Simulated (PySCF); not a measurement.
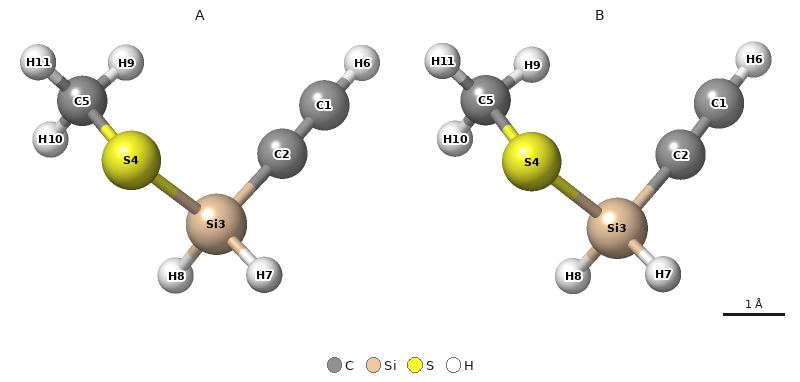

Two geometries of C$_{3}$H$_{6}$SSi, drawn at one scale. One is the start of a relaxation, the other its converged end. A ball-and-stick model, seen at a tilt.

These are results of PySCF 2.14.0, density-fitted response routines, PBE0-D3(BJ)/def2-SVP geometry optimisation, gas phase, not measurements. 

**Which of the two is the end point?**

Structure A is the relaxed one. The start comes from GFN2-xTB. The atom that moves furthest after the best rigid fit is H6 (0.16 Å). By element the largest moves are H 0.16 Å, C 0.10 Å, Si 0.07 Å, S 0.03 Å. Near-neighbour distances that change, for instance: Si3–H7 1.452 → 1.488 Å, Si3–H8 1.462 → 1.493 Å, C1–H6 1.053 → 1.076 Å, Si3–S4 2.154 → 2.135 Å. Bond angles that change, for instance: H7–Si3–H8 115.5° → 110.7°, S4–Si3–H8 108.5° → 111.6°, C2–Si3–S4 107.6° → 110.5°. After 6 geometry steps the energy has fallen by 8.28 kJ/mol. Largest force component: 1.6 eV/Å at the start, 0.011 eV/Å at the end. The run took about 28 core-seconds on a shared host.
